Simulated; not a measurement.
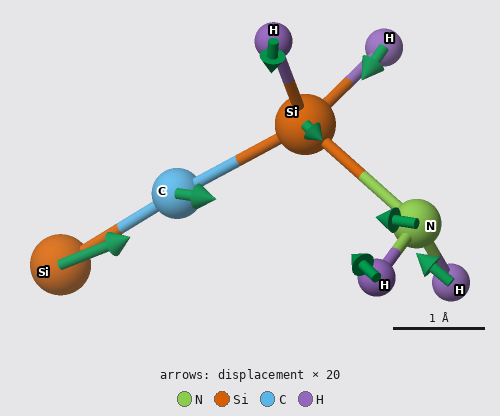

A relaxation of CH4NSi2 (charge −1). The starting structure is drawn; green arrows show the displacements, 20 times their true length. The two geometries are superimposed by the best rigid fit.

A ball-and-stick model, seen at a tilt.



Method: RKS PBE0-D4/def2-TZVPD. Settings: force threshold 0.005 eV/Å; at most 200 steps.

Q: Which element moves most?

A: Silicon: up to 0.048 Å, against 0.026 Å for hydrogen.

Q: Describe the change and its energy.

A: A Si atom moves most after the best rigid fit: 0.048 Å. By element the largest moves are Si 0.048 Å, H 0.026 Å, N 0.026 Å, C 0.025 Å. Some distances before and after: N–Si 1.812 → 1.774 Å, C–Si 1.675 → 1.649 Å, H–Si 1.525 → 1.506 Å, C–Si 1.797 → 1.781 Å. The energy falls by 1.02 kcal/mol in 6 geometry steps. Largest force component: 0.89 eV/Å at the start, 0.0014 eV/Å at the end. Cost: 40 s on 2 threads of Arm Neoverse V2 (shared host).
